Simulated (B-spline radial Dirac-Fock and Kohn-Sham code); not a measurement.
Oganesson (Z = 118). The calculation used a Dirac–Hartree–Slater potential of the neutral atom, no hole, surface-current nucleus (a B-spline radial code).

What should this plot look like? L3-subshell internal conversion coefficients against transition energy, at the marked points and joined by straight lines (also across edges).

E2 goes from 894 at 49.9 keV to 5.11 × 10⁻⁴ at 1000 keV; M1 goes from 0.523 at 49.9 keV to 7.58 × 10⁻⁵ at 1000 keV.

Here it is:

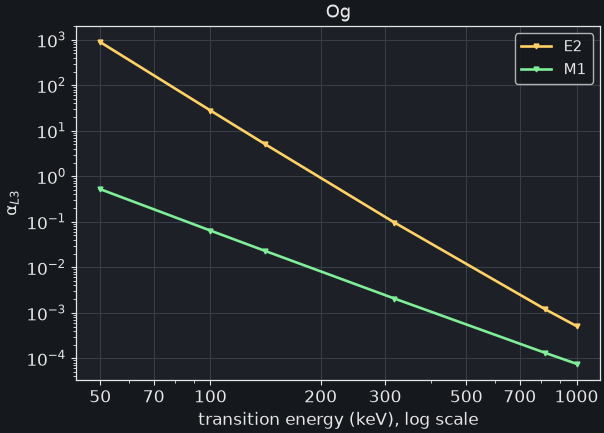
